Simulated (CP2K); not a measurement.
# OF (Oxygen monofluoride) at UHF/3-21G

Aim: the vertical doublet–quartet gap of OF (Oxygen monofluoride) at UHF/3-21G, from 2 runs. 

The calculation is run with CP2K 2026.2.

2 further runs of the same task are left out: 2 that didn't finish.

## Step 1: The molecule

OF: 2 atoms, total charge 0, spin state doublet. As SMILES, `[O]F`. Geometry: relaxed at PBE0-D4/def2-TZVP.

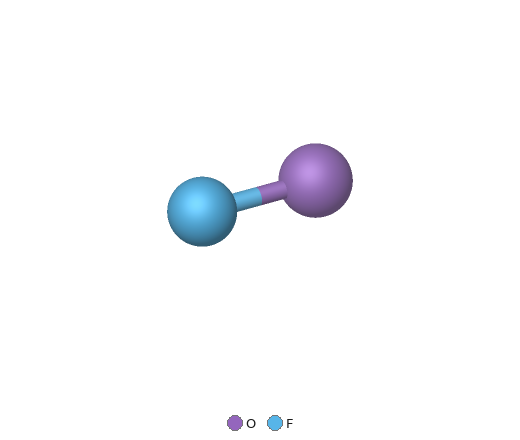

The structure, seen from a chosen angle (oxygen purple, fluorine blue).

## Step 2: A single-point energy at UHF/3-21G

mol.inp

```
&global
 project mol
 run_type ENERGY
 print_level MEDIUM
&end
&force_eval
 method Quickstep
 &dft
  basis_set_file_name ./3_21g.basis
  potential_file_name POTENTIAL
  charge 0
  multiplicity 2
  uks T
  # Quickstep
  &qs
   method GAPW
   eps_default 1.0E-10
  &end
  # plane-wave cutoff in Ry
  &mgrid
   cutoff 280
   rel_cutoff 50
   ngrids 4
  &end
  # isolated system
  &poisson
   periodic NONE
   poisson_solver WAVELET
  &end
  # self-consistent field
  &scf
   scf_guess ATOMIC
   eps_scf 1.0E-06
   max_scf 50
   &ot ON
    minimizer DIIS
    preconditioner FULL_ALL
   &end
   &outer_scf
    eps_scf 1.0E-06
    max_scf 5
   &end
  &end
  &xc
   &xc_functional NONE
   &end
   # exact exchange
   &hf
    fraction 1
    &screening
     eps_schwarz 1.0E-10
     screen_on_initial_p F
    &end
    &interaction_potential
     potential_type COULOMB
    &end
    &memory
     max_memory 1050
    &end
   &end
  &end
  # extra output
  &print
   &moments
    periodic F
    reference COM
    max_moment 1
   &end
   &mo_cubes
    nlumo 5
    nhomo -1
    write_cube F
   &end
   &lowdin ON
   &end
   &hirshfeld OFF
   &end
  &end
 &end
 &subsys
  &cell
   abc [angstrom] 11.3 11.3 11.3
   periodic NONE
  &end
  &coord
   UNIT bohr
   O      0.0000000     0.0000000    -0.0301411
   F      0.0000000     0.0000000     2.4838560
  &end
  &topology
   &center_coordinates
   &end
  &end
  &kind O
   basis_set 3-21G
   potential ALL
   lebedev_grid 194
   radial_grid 100
  &end
  &kind F
   basis_set 3-21G
   potential ALL
   lebedev_grid 194
   radial_grid 100
  &end
 &end
&end
```

On the command line:

```bash
$ OMP_NUM_THREADS=1 cp2k.psmp -i mol.inp > mol.out 2>&1
```

Log (excerpt; [...] marks lines left out):

```text
CP2K| version string:                                       CP2K version 2026.2
[...]
 GLOBAL| Method name                                                        CP2K
[...]
 GLOBAL| Run type                                                         ENERGY
[...]
 DFT| Spin unrestricted (spin-polarized) Kohn-Sham calculation               UKS
 DFT| Multiplicity                                                             2
[...]
 DFT| Charge                                                                   0
[...]
 QS| Method:                                                                GAPW
[...]
 QS| Density cutoff [a.u.]:                                                140.0
[...]
 QS| Relative density cutoff [a.u.]:                                        25.0
[...]
                             - Atoms:                                          2
[...]
                             - Spherical basis functions:                     18
[...]
 Number of electrons:                                                          9
[...]
     1 OT DIIS     0.15E+00    1.0     0.38847496      -163.8392636782 -1.64E+02
[...]
     7 OT DIIS     0.15E+00    0.7     0.00000066      -173.1964845889 -4.32E-10
  *** SCF run converged in     7 steps ***
[...]
  Overlap energy of the core charge distribution:               0.00000000000077
  Self energy of the core charge distribution:               -177.47350991266671
  Core Hamiltonian energy:                                    -10.80307436348568
  Hartree energy:                                              27.19919969909143
  Exchange-correlation energy:                                  0.00000000000000
  Hartree-Fock Exchange energy:                               -18.16694289923750
[...]
                     Mulliken Population Analysis
 #  Atom  Element  Kind  Atomic population (alpha,beta) Net charge  Spin moment
       1     O        1         4.459765     3.397503     0.142732     1.062262
       2     F        2         4.540235     4.602497    -0.142732    -0.062262
 # Total charge and spin        9.000000     8.000000    -0.000000     1.000000
[...]
  Dipole moment [Debye]
    X= -0.1172688E-05 Y=  0.4540658E-05 Z= -0.4016158E+00  Total=      0.4016158
[...]
 HOMO - LUMO gap [eV] :   17.187299
 ENERGY| Total FORCE_EVAL ( QS ) energy [hartree]           -173.196484588881276
[...]
```

It took 41 s on 1 thread of Arm Neoverse V2, shared host; peak memory 0.73 GiB.

## Step 3: The quartet

molecule.inp

```
&FORCE_EVAL
    METHOD Quickstep
    &DFT
        BASIS_SET_FILE_NAME ./3_21g.basis
        POTENTIAL_FILE_NAME POTENTIAL
        MULTIPLICITY 4
        UKS T
        &QS
            METHOD GAPW
            EPS_DEFAULT 1.0E-10
        &END
        &MGRID
            CUTOFF 280
            REL_CUTOFF 50
            NGRIDS 4
        &END
        &POISSON
            PERIODIC NONE
            POISSON_SOLVER WAVELET
        &END
        &SCF
            SCF_GUESS ATOMIC
            EPS_SCF 1.0E-06
            MAX_SCF 40
            &OT
                MINIMIZER CG
                PRECONDITIONER FULL_ALL
            &END
            &OUTER_SCF
                EPS_SCF 1.0E-06
                MAX_SCF 5
            &END
        &END
        &XC
            &XC_FUNCTIONAL NONE
            &END
            &HF
                FRACTION 1
                &SCREENING
                    EPS_SCHWARZ 1.0E-10
                &END
                &MEMORY
                    MAX_MEMORY 1050
                &END
            &END
        &END
        &PRINT
            &MOMENTS
                PERIODIC F
                REFERENCE COM
                MAX_MOMENT 1
            &END
            &MO_CUBES
                NLUMO 3
                NHOMO -1
                WRITE_CUBE F
            &END
            &LOWDIN ON
            &END
            &HIRSHFELD OFF
            &END
        &END
    &END
    &SUBSYS
        &CELL
            ABC 11.3 11.3 11.3
            PERIODIC NONE
        &END
        &COORD
            O      0.000000     0.000000    -0.015950
            F      0.000000     0.000000     1.314400
        &END
        &TOPOLOGY
            &CENTER_COORDINATES
            &END
        &END
        &KIND O
            BASIS_SET 3-21G
            POTENTIAL ALL
            LEBEDEV_GRID 194
            RADIAL_GRID 100
        &END
        &KIND F
            BASIS_SET 3-21G
            POTENTIAL ALL
            LEBEDEV_GRID 194
            RADIAL_GRID 100
        &END
    &END
&END

&GLOBAL
    PROJECT molecule
    RUN_TYPE ENERGY
    PRINT_LEVEL MEDIUM
&END
```

On the command line:

```bash
$ OMP_NUM_THREADS=1 cp2k.psmp -i molecule.inp > molecule.out 2>&1
```

Log (excerpt; [...] marks lines left out):

```text
CP2K| version string:                                       CP2K version 2026.2
[...]
 GLOBAL| Method name                                                        CP2K
[...]
 GLOBAL| Run type                                                         ENERGY
[...]
 DFT| Spin unrestricted (spin-polarized) Kohn-Sham calculation               UKS
 DFT| Multiplicity                                                             4
[...]
 DFT| Charge                                                                   0
[...]
 QS| Method:                                                                GAPW
[...]
 QS| Density cutoff [a.u.]:                                                140.0
[...]
 QS| Relative density cutoff [a.u.]:                                        25.0
[...]
                             - Atoms:                                          2
[...]
                             - Spherical basis functions:                     18
[...]
 Number of electrons:                                                         10
[...]
     1 OT CG       0.15E+00    1.0     0.35866368      -165.6661353622 -1.66E+02
[...]
     4 OT CG       0.60E+00    0.7     0.00000087      -173.0610052357 -4.20E-10
  *** SCF run converged in     4 steps ***
[...]
  Overlap energy of the core charge distribution:               0.00000000000077
  Self energy of the core charge distribution:               -177.47350991266671
  Core Hamiltonian energy:                                    -10.09912991920945
  Hartree energy:                                              26.80760817724105
  Exchange-correlation energy:                                  0.00000000000000
  Hartree-Fock Exchange energy:                               -18.32748536971696
[...]
                     Mulliken Population Analysis
 #  Atom  Element  Kind  Atomic population (alpha,beta) Net charge  Spin moment
       1     O        1         5.004137     2.729561     0.266302     2.274576
       2     F        2         4.995863     4.270439    -0.266302     0.725424
 # Total charge and spin       10.000000     7.000000    -0.000000     3.000000
[...]
  Dipole moment [Debye]
    X=  0.2243615E-05 Y=  0.4388284E-05 Z= -0.1297269E+01  Total=      1.2972695
[...]
 HOMO - LUMO gap [eV] :   18.767328
 ENERGY| Total FORCE_EVAL ( QS ) energy [hartree]           -173.061005235690260
[...]
```

Wall time 56 s (1 thread of Arm Neoverse V2, shared host); peak memory 0.73 GiB.

## Step 4: Results

At UHF/3-21G:

| quantity | value |
| --- | --- |
| doublet: total energy | -173.19648 Eh |
| doublet: dipole moment | 0.40 D |
| doublet: HOMO energy (highest over α and β) | -14.25 eV |
| doublet: LUMO energy (lowest over α and β) | 2.94 eV |
| doublet: ⟨S²⟩ | 0.765 |
| quartet: total energy | -173.06101 Eh |
| quartet: dipole moment | 1.30 D |
| quartet: HOMO energy (highest over α and β) | -10.38 eV |
| quartet: LUMO energy (lowest over α and β) | 3.28 eV |
| quartet: ⟨S²⟩ | 3.762 |
| vertical energy of the quartet above the doublet | 3.687 eV |

**Reading.** At this shape the quartet lies 3.69 eV (356 kJ/mol) above the doublet.
